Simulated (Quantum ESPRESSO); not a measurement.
# Pair distribution of amorphous germanium

Amorphous germanium at 5.19 g/cm³. 66 atoms were melted at 3500 K with Tersoff's potential (1989) and cooled to 300 K at 5 K/ps, and the energy was minimised. The density is an input, not a result. g(r) compares the number of pairs at each distance with that of a uniform spread of atoms; distances are smeared by 0.07 Å.

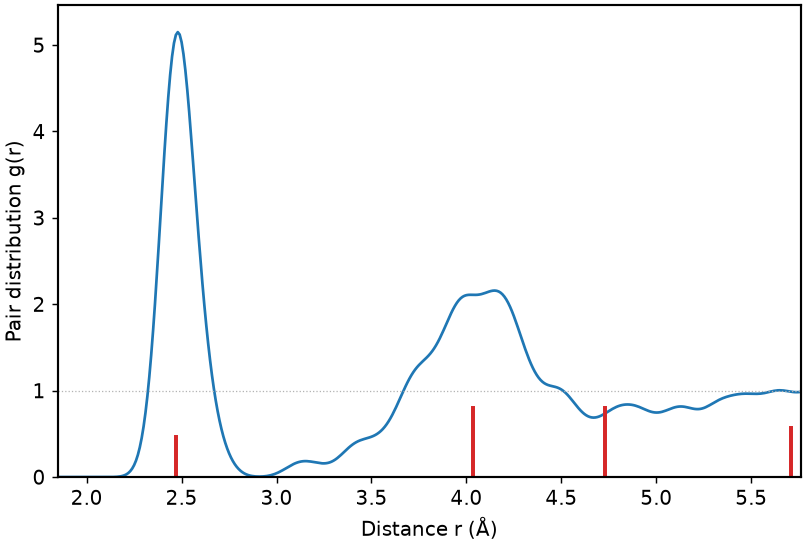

The Ge–Ge bonds average 2.50 Å, with a spread of 0.07 Å. Any cutoff between 2.73 and 3.09 Å counts the same neighbours: 4.09 for each Ge atom on average. Bars mark the neighbour shells that the diamond structure has at this density, taller where they hold more atoms. The second peak, at 4.2 Å, stands near the second shell but is broad; the third shell, at 4.7 Å, has no peak of its own. Beyond 5.8 Å, half the width of the box, the cell's own copies would show.

Values given without a source come from calculations.

Measured cost: 15 min on 1 thread of Arm Neoverse V1, shared host (Quantum ESPRESSO's pw.x, SCF, PBE, Ge, 66 atoms, k-mesh 1×1×1).

[This study's Quantum ESPRESSO runs used version 7.5.]
